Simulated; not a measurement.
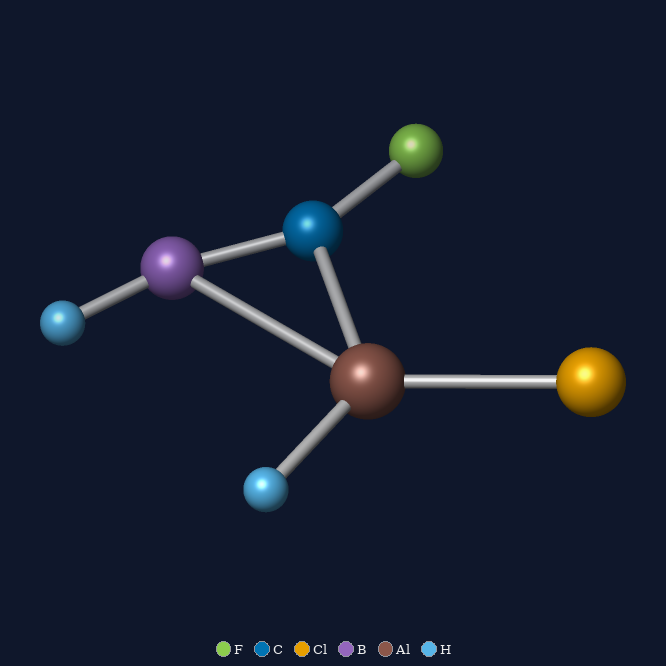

The picture shows the input geometry.

The calculation was set up as follows.

```yaml
crystal:
  periodic: [false, false, false]
  atoms:
    - {symbol: F, position_ang: [-1.452141, -1.663185, 0.063506]}
    - {symbol: C, position_ang: [-0.949180, -0.460170, 0.242163]}
    - {symbol: Cl, position_ang: [1.734099, -1.810998, -1.289983]}
    - {symbol: B, position_ang: [-1.054205, 0.809841, 0.689480]}
    - {symbol: Al, position_ang: [0.907501, -0.106975, -0.404882]}
    - {symbol: H, position_ang: [-0.849277, 1.932230, 0.963825]}
    - {symbol: H, position_ang: [1.724504, 1.231157, -0.309810]}
basis:
  gaussian: {orbitals: def2-SVP}
hamiltonian: {xc: {name: BLYP}, dispersion: d3bjatm}
md: {timestep: 2 fs, n_steps: 50, ensemble: nve, temperature: 300, initial_velocities: maxwell_boltzmann, seed: 637}
```

It was started with:

```sh
dft run in.yaml --threads 2 --pin off --events-out ev --progress --plain --max-ram 4352MiB
```

Result (its end):

```
mean field -23571.11677734 eV, -866.2225644903 hartree, gradient 7.4e-6 eV, S^2 0.000000; 1 other end points of the search recorded, 0 dependent functions left out
the calculation of the forces begins
reference -23571.11710685 eV, -866.2225765998 hartree; 26, 26 occupied and 62, 62 virtual orbitals, 964 factors
md step    50: t =   100.00 fs  T =   252.1 K  F+E_penalty+E_count = -23571.45860644 eV  E_kin = 0.162949 eV  conserved = -23571.29565762 eV  (29 SCF iters, 3 dispersion substeps)
Total energy: -23571.45893595 eV, -866.2351385875 hartree
Atom 0 at    -1.398860    -1.646858     0.093997 Å, force     0.046157     0.637505     0.168139 eV/Å
Atom 1 at    -0.932963    -0.374760     0.285731 Å, force     0.094721    -1.538999    -0.483899 eV/Å
Atom 2 at     1.755803    -1.860085    -1.362099 Å, force    -0.258232     0.554439     0.293664 eV/Å
Atom 3 at    -1.284627     0.892232     0.666150 Å, force    -0.106216     1.900703     0.432647 eV/Å
Atom 4 at     0.938555    -0.127970    -0.350437 Å, force     0.215943    -0.378004    -0.078025 eV/Å
Atom 5 at    -1.279616     2.105270     0.943448 Å, force     0.000701    -1.185389    -0.238948 eV/Å
Atom 6 at     1.833942     1.137434    -0.054202 Å, force     0.006927     0.009744    -0.093578 eV/Å
Dipole moment:    -0.076220     0.405405     0.122118 e Å
```

The calculation finished and met its thresholds.

The calculation behind this (7 atoms in its input) took 74 s (wall time) on 2 threads of Arm Neoverse V1. The host was shared, so the time is rough. The program was a development build.
